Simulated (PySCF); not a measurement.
## Electronic structure of C4H7F3Se in real space

```xyz
15

C     2.4543    0.1380   -0.3528
Se    1.1418   -1.0954    0.4084
C    -0.4747   -0.1031   -0.1936
C    -0.7870    1.1046    0.6733
C    -1.5989   -1.1113   -0.1425
F    -1.7579   -1.6279    1.0838
F    -1.3912   -2.1430   -0.9719
F    -2.7829   -0.5792   -0.4913
H     3.4339   -0.2904   -0.1613
H     2.2925    0.2239   -1.4244
H     2.3794    1.1089    0.1295
H    -0.3215    0.1738   -1.2416
H    -1.6841    1.6061    0.3129
H     0.0402    1.8096    0.6455
H    -0.9485    0.7934    1.7039
```

Geometry: GFN2-xTB.

The calculation used PBE0/def2-SVPD, SCF density, gas phase (PySCF 2.14.0).

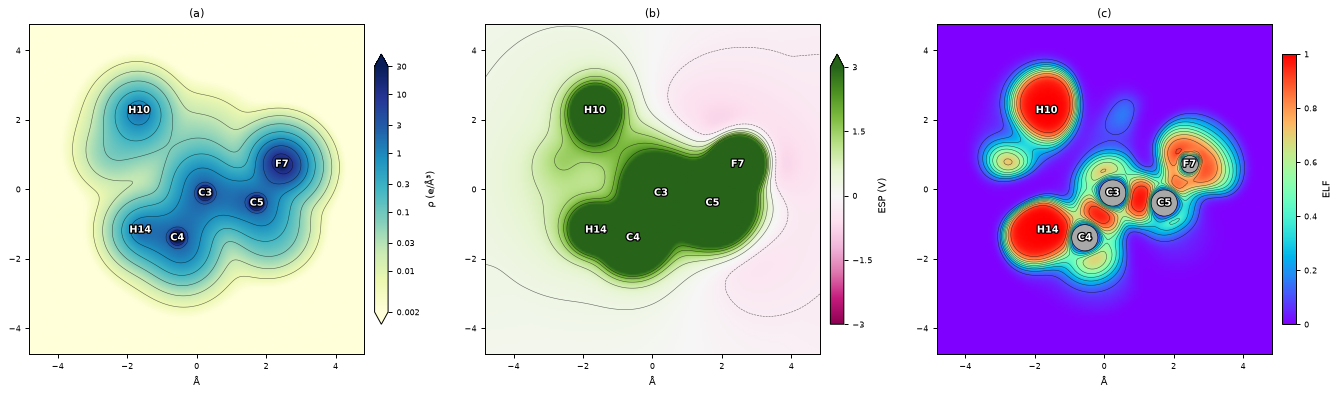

Figure 1. (a) total electron density; (b) electrostatic potential; (c) ELF on the plane of atoms C4, C3 and C5. Grey discs cover the atomic cores in the ELF map.

Question: What does the map show?

Answer: The plane passes through C, F and H nuclei.
C–F (1.34 Å): ρ is about 2.4 e/Å³ halfway; the ELF peaks at about 0.85 between the atoms, as expected for a shared but strongly polarised pair.
C–C (1.51 Å): ρ at the midpoint is about 1.8 e/Å³; the ELF peaks at about 1 between the atoms: a shared electron pair.
C–H (1.09 Å): ρ is about 1.9 e/Å³ halfway; the ELF climbs to about 1 towards the hydrogen, as it does in any bond to H (a covalent bond by its length).
The ELF also peaks beside F7, away from the bonds: lone-pair regions.
In this plane, outside the dense part of the molecule, the potential is most negative (−0.7 V) near F7.

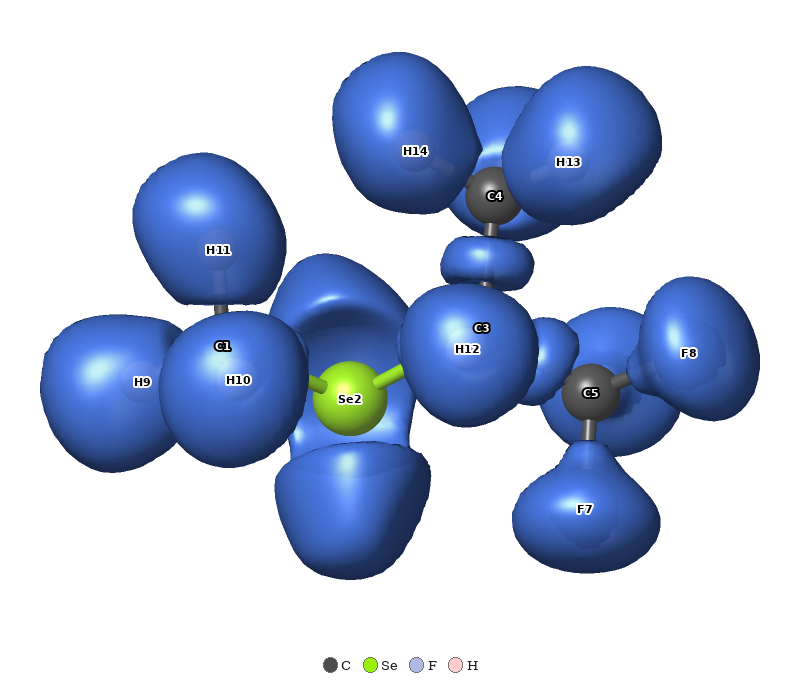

Figure 2. Isosurface of the ELF at 0.75 (blue), seen across its widest extent. Only the valence region is drawn (cores and ρ < 0.01 e/Å³ removed).

Question: Where are the electrons localised?

Answer: At this value the surface marks out two regions between bonded C–C atoms (shared pairs), two regions between bonded C–Se atoms (shared pairs), seven regions around hydrogen nuclei, three regions on F in which the atom's valence shell and bonds are merged and one region wrapped around Se (its valence shell).

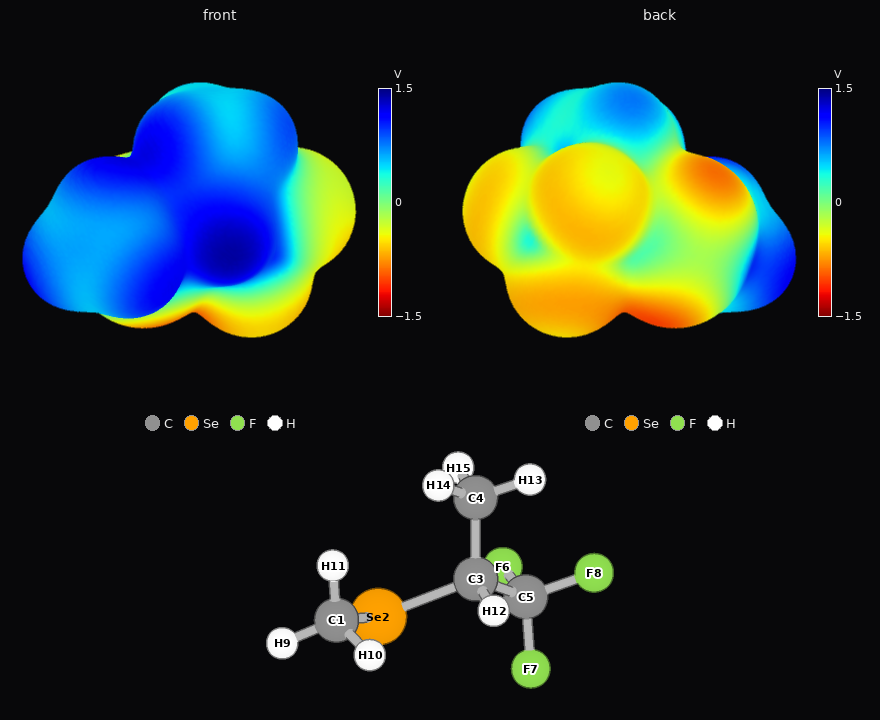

Figure 3. The electrostatic potential painted on the density surface at 0.002 e/bohr³, seen from the front and from behind; the colour scale runs from red (negative) to blue (positive). The bare structure is drawn below in the same view.

Question: Describe the electrostatic potential map.

Answer: The most negative region (about −1.0 V, or −23 kcal/mol for a unit charge) lies over Se2, the most positive (about +1.4 V, or +32 kcal/mol for a unit charge) over H12.

Question: How polar is the molecule by this calculation?

Answer: Its dipole moment is 3.45 D.

Time and hardware: the TDDFT PBE0/def2-SVPD run behind this (15 atoms in its input) needed 56 s on one thread of Intel Xeon Platinum 8488C, with a peak memory of 1 GiB. The host was shared with other jobs, which can slow a run.
